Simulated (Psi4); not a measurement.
# C2H4Cl2N2: interaction calculation (part 1 of 2)

The run: interaction calculation of C2H4Cl2N2, SMILES N=CCl.N=CCl. Method and program: PBEh-3c/def2-mSVP, RKS (Psi4 1.11).

The geometry comes from this level: GFN2-xTB.

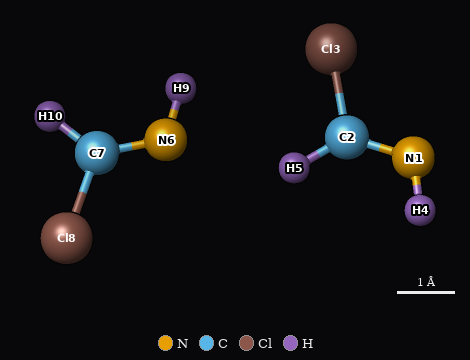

**Figure 1.** The structure (ball-and-stick view, seen at a tilt; atoms are numbered from 1 in the order of the input). Bond lengths as drawn: C–Cl 1.71 Å, C–H 1.09 Å, C–N 1.25 Å and H–N 1.01 to 1.02 Å.

Input file (run.py)
```python
import psi4

psi4.set_memory('1600 MB')
psi4.set_num_threads(1)
psi4.core.set_output_file('run.log', False)

molecule = psi4.geometry("""
0 1
N     -3.070100    -0.024250    -0.693660
C     -1.902260    -0.311000    -0.364280
Cl    -1.562560    -1.918420     0.113920
H     -3.227350     0.939310    -0.970620
H     -1.010110     0.317360    -0.325970
--
0 1
N      1.231790    -0.018560     0.276030
C      2.411170     0.331250     0.478690
Cl     2.864080     1.953600     0.196080
H      1.014860    -0.994180     0.460310
H      3.250480    -0.275120     0.829490
units angstrom
symmetry c1
no_reorient
no_com
""")

E, wfn = psi4.energy("pbeh-3c", bsse_type='nocp', molecule=molecule, return_wfn=True)
print(f'pbeh-3c energy: {E:.10f} Eh')
for k, v in sorted(psi4.core.scalar_variables().items()):
    print(f'{k:45s} {v:18.10f}')
```

Machine: 1 thread of AMD EPYC (Zen 5), 24 GiB of memory available, shared host.

Run as:
```bash
python run.py
```

What the program printed
```
Psi4 1.11 release

   => Loading Basis Set <=

    Name: DEF2-MSVP
    Role: ORBITAL
    Keyword: BASIS

   => PBEH3C: Empirical Dispersion <=

        s6 =       1.000000
        s8 =       0.000000
        a1 =       0.486000
        a2 =       4.500000

         ---------------------------------------------------------
                                   SCF
                              RKS Reference
                        1 Threads,   1525 MiB Core
         ---------------------------------------------------------

  ==> Geometry <==

    Molecular point group: c1
    Full point group: C1

    Geometry (in Bohr), charge = 0, multiplicity = 1:

       Center              X                  Y                   Z               Mass
    ------------   -----------------  -----------------  -----------------  -----------------
         N           -5.801648177768    -0.045825858542    -1.310827424185    14.003074004430
         C           -3.594750419413    -0.587704825017    -0.688389432982    12.000000000000
         CL          -2.952810454595    -3.625288393601     0.215277600212    34.968852682000
         H           -6.098807610996     1.775038646904    -1.834205971892     1.007825032230
         H           -1.908831256586     0.599723483175    -0.615994025116     1.007825032230

  Running in c1 symmetry.

  Rotational constants: A =      0.21443  B =      0.05041  C =      0.04082 [cm^-1]
  Rotational constants: A =   6428.43902  B =   1511.31702  C =   1223.64481 [MHz]
  Nuclear repulsion =   90.647160540026121

  Charge       = 0
  Multiplicity = 1
  Electrons    = 32
  Nalpha       = 16
  Nbeta        = 16

  ==> Algorithm <==

  SCF Algorithm Type is DF.
  DIIS enabled.
  MOM disabled.
  Fractional occupation disabled.
  Guess Type is SAD.
  Energy threshold   = 1.00e-06
  Density threshold  = 1.00e-06
  Integral threshold = 1.00e-12

  ==> Primary Basis <==

  Basis Set: DEF2-MSVP
    Blend: DEF2-MSVP
    Number of shells: 26
    Number of basis functions: 52
    Number of Cartesian functions: 55
    Spherical Harmonics?: true
    Max angular momentum: 2

  ==> DFT Potential <==

   => LibXC <=

    Version 7.1.2

   => Composite Functional: PBEH3C <=

    PBE Hybrid based 3C composite method with a small basis set, gCP and D3(BJ)

    Deriv               =              1
    GGA                 =           TRUE
    Meta                =          FALSE

    Exchange Hybrid     =           TRUE
    MP2 Hybrid          =          FALSE

   => Exchange Functionals <=

    0.5800     XC_GGA_X_PBE

   => Exact (HF) Exchange <=

    0.4200               HF

   => Correlation Functionals <=

    1.0000     XC_GGA_C_PBE

   => LibXC Density Thresholds  <==

    XC_GGA_C_PBE:  1.00E-12
    XC_GGA_X_PBE:  1.00E-15

   => Molecular Quadrature <=

    Radial Scheme          =       TREUTLER
    Pruning Scheme         =           NONE
    Nuclear Scheme         =       TREUTLER

    Blocking Scheme        =         OCTREE
    BS radius alpha        =              1
    Pruning alpha          =              1
    Radial Points          =             75
    Spherical Points       =            302
    Total Points           =         106425
    Total Blocks           =            848
    Max Points             =            256
    Max Functions          =             51
    Weights Tolerance      =       1.00E-15

   => Loading Basis Set <=

    Name: (DEF2-MSVP AUX)
    Role: JKFIT
    Keyword: DF_BASIS_SCF

  ==> Integral Setup <==

  DFHelper Memory: AOs need 0.008 GiB; user supplied 0.982 GiB.
  SCF_SUBTYPE=INCORE selected. In-core MEM_DF algorithm will be used.
  Using in-core AOs.

  ==> MemDFJK: Density-Fitted J/K Matrices <==

    J tasked:                   Yes
    K tasked:                   Yes
    wK tasked:                   No
    Memory [MiB]:              1005
    Algorithm:                 Core
    Schwarz Cutoff:           1E-12
    Mask sparsity (%):       1.0355
    Fitting Condition:        1E-10

   => Auxiliary Basis Set <=

  Basis Set: (DEF2-MSVP AUX)
    Blend: DEF2-UNIVERSAL-JKFIT
    Number of shells: 100
    Number of basis functions: 316
    Number of Cartesian functions: 377
    Spherical Harmonics?: true
    Max angular momentum: 4

  Cached 100.0% of DFT collocation blocks in 0.135 [GiB].

  Minimum eigenvalue in the overlap matrix is 9.9287249403E-03.
  Reciprocal condition number of the overlap matrix is 2.4350821197E-03.
    Using symmetric orthogonalization.

  ==> Pre-Iterations <==

  SCF Guess: Superposition of Atomic Densities via on-the-fly atomic UHF (no occupation information).

   -------------------------
    Irrep   Nso     Nmo
   -------------------------
     A         52      52
   -------------------------
    Total      52      52
   -------------------------

  ==> Iterations <==

                           Total Energy        Delta E     RMS |[F,P]|

   @DF-RKS iter SAD:  -553.21858333852106   -5.53219e+02   0.00000e+00
   @DF-RKS iter   1:  -553.39788420625678   -1.79301e-01   1.00421e-02 ADIIS/DIIS
   @DF-RKS iter   2:  -553.31411100332514    8.37732e-02   1.29177e-02 ADIIS/DIIS
   @DF-RKS iter   3:  -553.52008592820118   -2.05975e-01   1.48771e-03 ADIIS/DIIS
   @DF-RKS iter   4:  -553.52281333670658   -2.72741e-03   5.50546e-04 ADIIS/DIIS
   @DF-RKS iter   5:  -553.52318347414473   -3.70137e-04   1.50650e-04 ADIIS/DIIS
   @DF-RKS iter   6:  -553.52321786091113   -3.43868e-05   3.63652e-05 DIIS
   @DF-RKS iter   7:  -553.52321995324803   -2.09234e-06   8.46537e-06 DIIS
   @DF-RKS iter   8:  -553.52322007581972   -1.22572e-07   1.30587e-06 DIIS
   @DF-RKS iter   9:  -553.52322007845964   -2.63992e-09   2.12474e-07 DIIS
  Energy and wave function converged.

  ==> Post-Iterations <==

   Electrons on quadrature grid:
      Ntotal   =   31.9999985236 ; deviation = -1.476e-06

    Orbital Energies [Eh]
    ---------------------

    Doubly Occupied:

       1A   -102.305927     2A    -14.647447     3A    -10.553983
       4A     -9.775714     5A     -7.462918     6A     -7.455193
       7A     -7.454334     8A     -1.051960     9A     -0.934840
      10A     -0.684808    11A     -0.612988    12A     -0.507590
      13A     -0.454693    14A     -0.371770    15A     -0.347619
      16A     -0.345093

    Virtual:

      17A      0.011557    18A      0.100936    19A      0.139149
      20A      0.211402    21A      0.331755    22A      0.487333
      23A      0.514071    24A      0.550173    25A      0.619926
      26A      0.749597    27A      0.762710    28A      0.789576
      29A      0.811067    30A      0.815081    31A      0.866833
      32A      0.867303    33A      0.906534    34A      0.949899
      35A      0.970501    36A      1.012109    37A      1.075330
      38A      1.166207    39A      1.332623    40A      1.508115
      41A      1.538806    42A      1.630134    43A      1.848812
      44A      1.965978    45A      2.039329    46A      2.289113
      47A      2.384364    48A      2.512140    49A      2.773970
      50A      2.796086    51A     13.581769    52A     19.192082

    Final Occupation by Irrep:
              A
    DOCC [    16 ]
    NA   [    16 ]
    NB   [    16 ]

  @DF-RKS Final Energy:  -553.52322007845964

   => Energetics <=

    Nuclear Repulsion Energy =             90.6471605400261211
    One-Electron Energy =                -941.6421984206606339
    Two-Electron Energy =                 321.4154432598698463
    DFT Exchange-Correlation Energy =     -23.9490347732856073
    Empirical Dispersion Energy =           0.0054093155905405
    VV10 Nonlocal Energy =                  0.0000000000000000
    Total Energy =                       -553.5232200784597580

Computation Completed

Properties will be evaluated at   0.000000,   0.000000,   0.000000 [a0]

Properties computed using the SCF density matrix

 Multipole Moments:

 ------------------------------------------------------------------------------------
     Multipole            Electronic (a.u.)      Nuclear  (a.u.)        Total (a.u.)
 ------------------------------------------------------------------------------------

 L = 1.  Multiply by 2.5417464519 to convert [e a0] to [Debye]
 Dipole X            :        120.8743963         -120.3854564            0.4889400
 Dipole Y            :         64.0300497          -63.1021505            0.9278992
 Dipole Z            :         11.9710537          -12.0966094           -0.1255557
 Magnitude           :                                                    1.0563254

 ------------------------------------------------------------------------------------

	total time  =          2 seconds =       0.03 minutes

    Psi4 run time: 0:00:01.74

    -----------------------------------------------------------------------
                               Psi4 1.11 release

    h
    h
    h

    -----------------------------------------------------------------------

    Memory:     1.5 GiB
    Threads:    1
                ecpint, einsums, f̶o̶r̶t̶e̶, gauxc, gcp, g̶d̶m̶a̶, geometric, g̶p̶u̶_̶d̶f̶c̶c̶,
                i̶n̶t̶e̶g̶r̶a̶t̶o̶r̶x̶x̶, i̶p̶i̶, libefp, m̶d̶i̶, m̶p̶2̶d̶, m̶r̶c̶c̶, ooo,
                o̶p̶e̶n̶f̶e̶r̶m̶i̶o̶n̶p̶s̶i̶4̶, pcmsolver, p̶s̶i̶4̶f̶o̶c̶k̶c̶i̶, p̶s̶i̶x̶a̶s̶,
                p̶y̶e̶i̶n̶s̶u̶m̶s̶, r̶e̶s̶p̶, s̶i̶m̶i̶n̶t̶, s̶n̶s̶m̶p̶2̶,
                v̶2̶r̶d̶m̶_̶c̶a̶s̶s̶c̶f̶

  ==> Geometry <==

    Molecular point group: c1
    Full point group: C1

    Geometry (in Bohr), charge = 0, multiplicity = 1:

       Center              X                  Y                   Z               Mass
    ------------   -----------------  -----------------  -----------------  -----------------
         N            2.327745744078    -0.035073316889     0.521621102410    14.003074004430
         C            4.556450941920     0.625971779058     0.904592998995    12.000000000000
         CL           5.412326801401     3.691768958694     0.370537498680    34.968852682000
         H            1.917807455682    -1.878727919408     0.869859832809     1.007825032230
         H            6.142516976278    -0.519901451636     1.567508923806     1.007825032230

  Running in c1 symmetry.

  Rotational constants: A =      0.65745  B =      0.03333  C =      0.03172 [cm^-1]
  Rotational constants: A =  19709.99623  B =    999.10876  C =    950.91400 [MHz]
  Nuclear repulsion =   90.601058426700348

  Charge       = 0
  Multiplicity = 1
  Electrons    = 32
  Nalpha       = 16
  Nbeta        = 16

   => Molecular Quadrature <=

    Radial Scheme          =       TREUTLER
    Pruning Scheme         =           NONE
    Nuclear Scheme         =       TREUTLER

    Blocking Scheme        =         OCTREE
    BS radius alpha        =              1
    Pruning alpha          =              1
    Radial Points          =             75
    Spherical Points       =            302
    Total Points           =         106420
    Total Blocks           =            861
    Max Points             =            256
    Max Functions          =             51
    Weights Tolerance      =       1.00E-15

  ==> MemDFJK: Density-Fitted J/K Matrices <==

    J tasked:                   Yes
    K tasked:                   Yes
    wK tasked:                   No
    Memory [MiB]:              1006
    Algorithm:                 Core
    Schwarz Cutoff:           1E-12
    Mask sparsity (%):       1.0355
    Fitting Condition:        1E-10

   => Auxiliary Basis Set <=

  Basis Set: (DEF2-MSVP AUX)
    Blend: DEF2-UNIVERSAL-JKFIT
    Number of shells: 100
    Number of basis functions: 316
    Number of Cartesian functions: 377
    Spherical Harmonics?: true
    Max angular momentum: 4

  Cached 100.0% of DFT collocation blocks in 0.135 [GiB].

  Minimum eigenvalue in the overlap matrix is 1.0047359344E-02.
  Reciprocal condition number of the overlap matrix is 2.4633398638E-03.
    Using symmetric orthogonalization.

  ==> Iterations <==

                           Total Energy        Delta E     RMS |[F,P]|
```

Time and hardware: the Psi4 run behind this (10 atoms in its input) took 9.6 s (wall time) on one thread of AMD EPYC 9B45 (Zen 5). The machine was shared with other jobs.
